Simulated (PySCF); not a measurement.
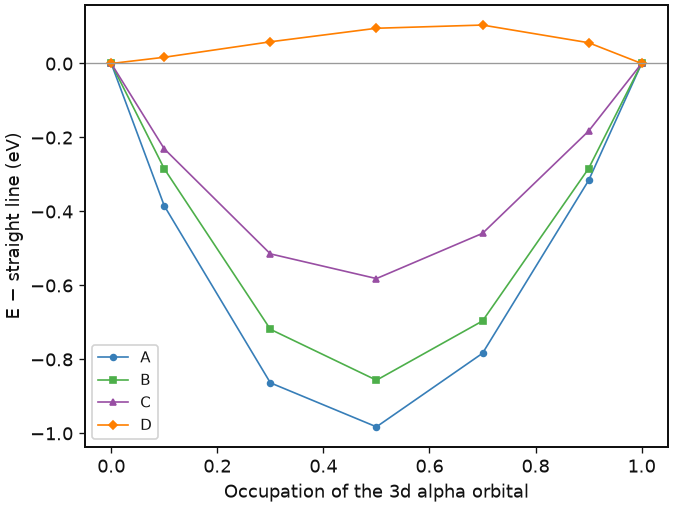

One 3d alpha orbital of V⁻ ([Ar] 3d⁴ 4s²) is emptied in steps. The plot gives the energy less the straight line between the integer ends. PySCF, aug-cc-pVTZ-DK, spin-free X2C-1e, unrestricted single determinants, no spin-orbit coupling. The curves are B3LYP, LDA, PBE and wB97X in some order.

> Which curve is which method, and what does its shape mean?

A is LDA: convex (delocalisation error), largest departure −0.98 eV, removal energy 1.567 eV; B is PBE: convex (delocalisation error), largest departure −0.86 eV, removal energy 1.094 eV; C is B3LYP: convex (delocalisation error), largest departure −0.58 eV, removal energy 0.7566 eV; D is wB97X: concave (localisation error), largest departure 0.10 eV, removal energy 0.4819 eV. The measured removal energy is 0.5250 eV. The exact energy is a straight line between whole electron numbers.

Run times: 4 timed runs behind this took 23 to 47 s of wall time each, on one thread of Arm Neoverse N1 or Arm Neoverse V1. The hosts were shared with other jobs, which can slow a run.
